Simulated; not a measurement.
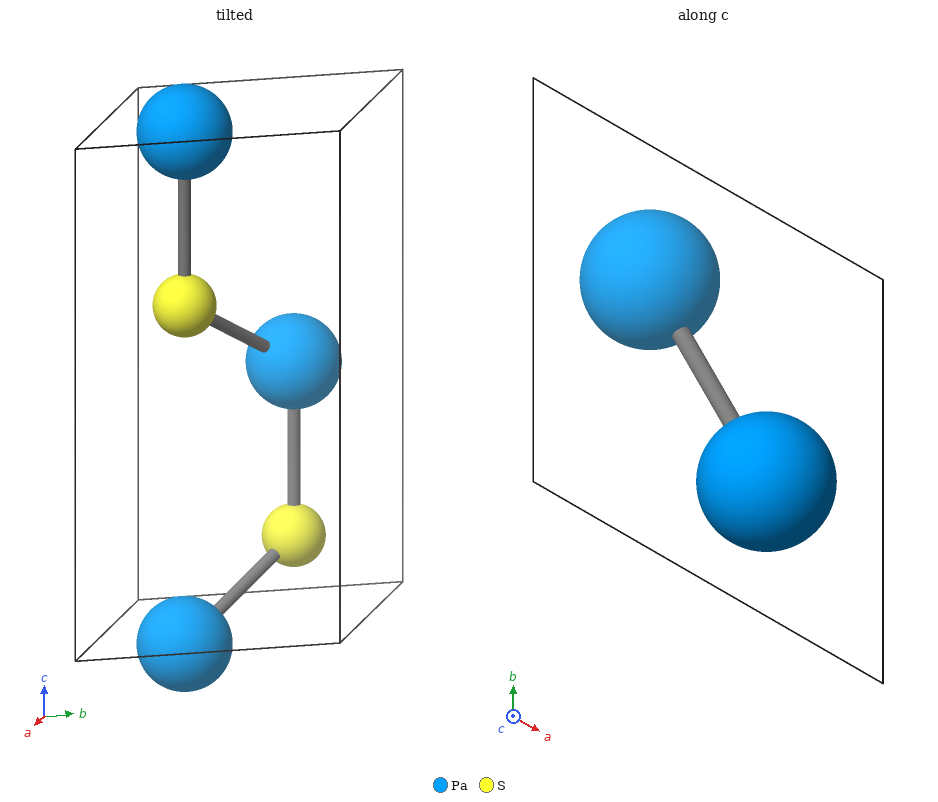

The crystal in a ball-and-stick representation, seen slightly off an axis and along the c axis. The conventional unit cell is outlined; an atom on or near a face, edge or corner is repeated at each equivalent position. Cell: a = 4.25 Å, b = 4.25 Å, c = 8.09 Å, α = 90.00°, β = 90.00°, γ = 120.00°.

Provenance: a structure type filled with these elements by a generator (whether the compound takes this form wasn't checked). Earlier steps of the study may have refined or changed the cell and positions. It was the input of a calculation with the program.

> What is this?

Chemical formula PaS. Space group P6_3mc (No. 186), lattice primitive hexagonal. With Z = 2, the cell contains 2 Pa, 2 S. Pa bonds to four S in a distorted tetrahedral arrangement at about 2.7 Å. S sits among four Pa in a distorted tetrahedral arrangement at about 2.7 Å. The bonds build a three-dimensional framework.

All computed values are from DFT PBE+U, scalar-relativistic, plane waves, PAW. Settings: a cutoff energy of 420 eV, the zone sampled with 8×8×4 points, Gaussian smearing of 0.05 eV, U_eff = 3.00 eV on Pa f, collinear spins.

> Which atoms carry magnetic moments in this run, and how do they order?

The state reached is ferromagnetic. Sizes: Pa 1.6 μB; net moment 5.4 μB in the run's cell of 4 atoms.

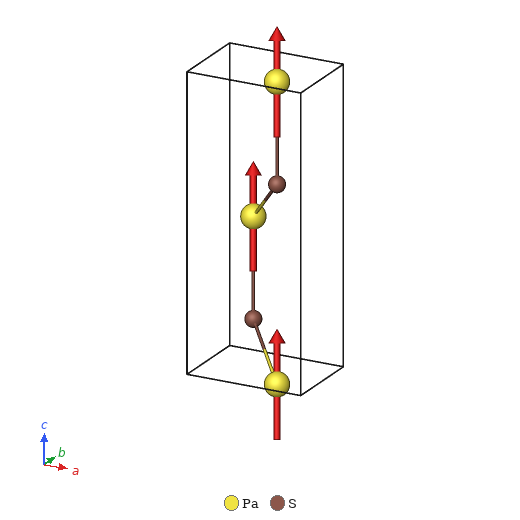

Site moments above 0.25 μB as arrows, small induced ones on non-metal atoms left out (red along the largest or up, blue against, purple across). The run's cell of 4 atoms is drawn, so axes and origin can differ from the first picture.

> Classify it as metallic or gapped, with the value.

A metal: bands cross the Fermi level.

> Is this an equilibrium geometry for the method given?

No. The largest force is 0.23 eV/Å, on S. The pressure is -0.1 GPa, close to zero.

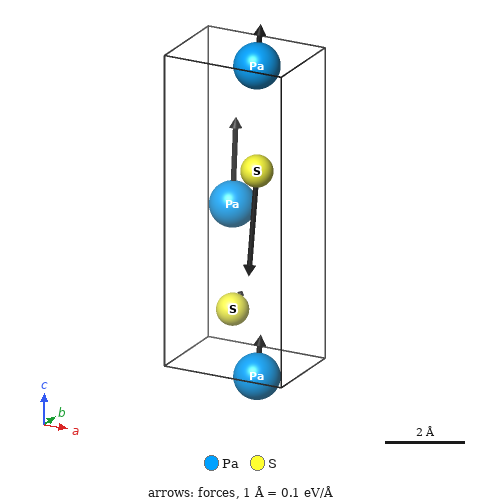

The forces as arrows. The run's cell of 4 atoms is drawn, so axes and origin can differ from the first picture.

Timing: the PBE+U single point behind this (4 atoms in its input) took 68 s of wall time on 2 threads (processor not recorded). The program was a development build.
